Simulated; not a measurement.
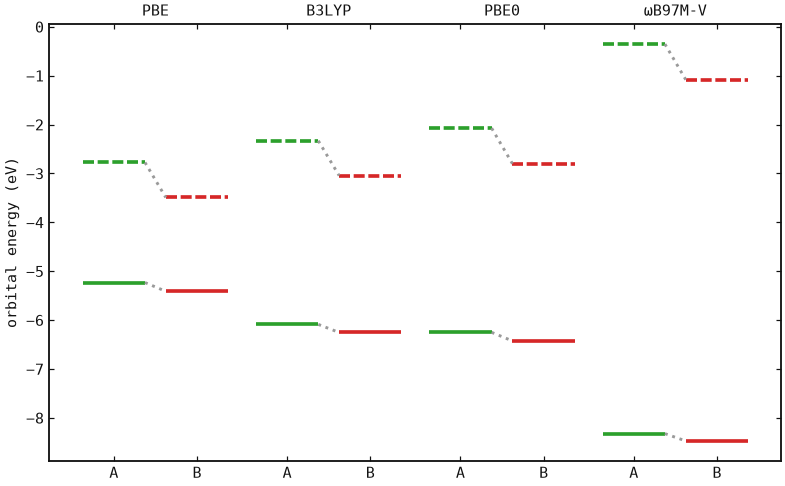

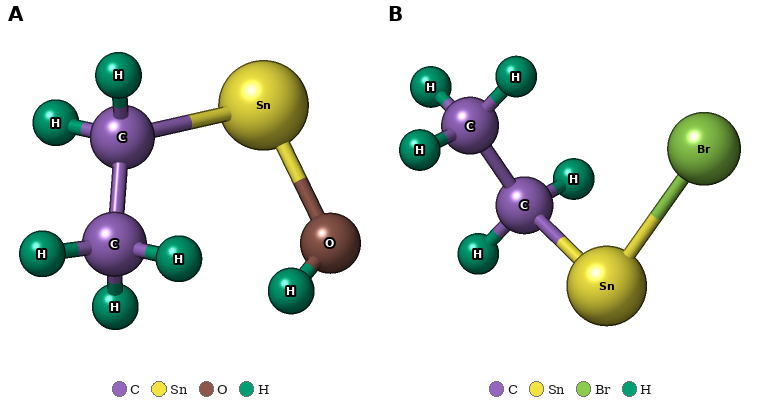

One change: A, C₂H₆OSn (SMILES C[CH2][Sn][OH]), becomes B, C₂H₅BrSn (SMILES C[CH2][Sn][Br]). OH on Sn is replaced by Br. HOMO (solid) and LUMO (dashed) computed in def2-TZVPP at PBE0-D4/def2-TZVP geometries, both minima by their frequencies, gas phase.

Question: What does the change do to HOMO and LUMO?

Answer: PBE: the HOMO falls by 0.18 eV, the LUMO falls by 0.72 eV, and the separation goes from 2.46 to 1.92 eV. B3LYP: the HOMO falls by 0.16 eV, the LUMO falls by 0.71 eV, and the separation goes from 3.76 to 3.21 eV. PBE0: the HOMO falls by 0.18 eV, the LUMO falls by 0.73 eV, and the separation goes from 4.18 to 3.63 eV. ωB97M-V: the HOMO falls by 0.15 eV, the LUMO falls by 0.73 eV, and the separation goes from 7.97 to 7.39 eV.

Question: Do the functionals agree on the effect?

Answer: They agree on the direction for both levels; the HOMO shift lies between −0.18 and −0.15 eV and the LUMO shift between −0.73 and −0.71 eV, while the separations themselves differ by up to 5.5 eV between functionals.

Known limits of this run: core potentials past krypton; spin-orbit coupling is left out, and with Sn it can shift these values; one conformer of each flexible molecule.
